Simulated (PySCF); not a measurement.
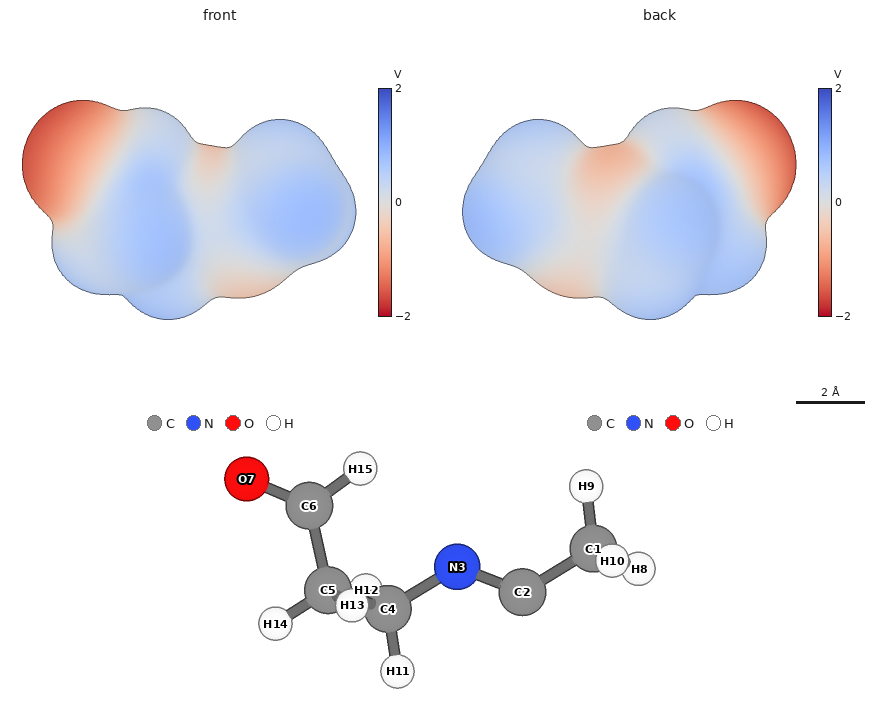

*C5H8NO (SMILES C/[C]=N/CCC=O) (doublet). The molecular electrostatic potential painted on the density surface at 0.001 e/bohr³, seen from the front and from behind; the colour scale runs from red (negative) to blue (positive). The bare structure is drawn below in the same view.*

Geometry: GFN2-xTB.

All numbers below come from UKS B3LYP, pcH-1 on C H N O, non-relativistic, mean-field spin-orbit, GIAO (PySCF).

```xyz
15

C     2.8413    0.1107    0.3792
C     1.6369   -0.3559   -0.3198
N     0.5248    0.1852   -0.3736
C    -0.6535   -0.2693   -1.0438
C    -1.7708   -0.5243   -0.0236
C    -2.1067    0.7141    0.7572
O    -3.2081    1.0383    1.1003
H     3.6726    0.1379   -0.3242
H     2.7171    1.1000    0.8307
H     3.0906   -0.6081    1.1591
H    -0.4765   -1.1856   -1.6249
H    -0.9639    0.5247   -1.7318
H    -1.4259   -1.2720    0.6975
H    -2.6648   -0.9087   -0.5164
H    -1.2177    1.3212    1.0122
```

### Describe the electrostatic potential map.

The most negative region (about −1.6 V) lies over O7, the most positive (about +0.8 V) over H8, H10 and H13. O7 is a likely acceptor of a hydrogen bond.

Timing: the PySCF run behind this (15 atoms in its input) took 56 s of wall time on one thread of Arm Neoverse V2, with a peak memory of 0.99 GiB. The host was shared, so the time is rough.
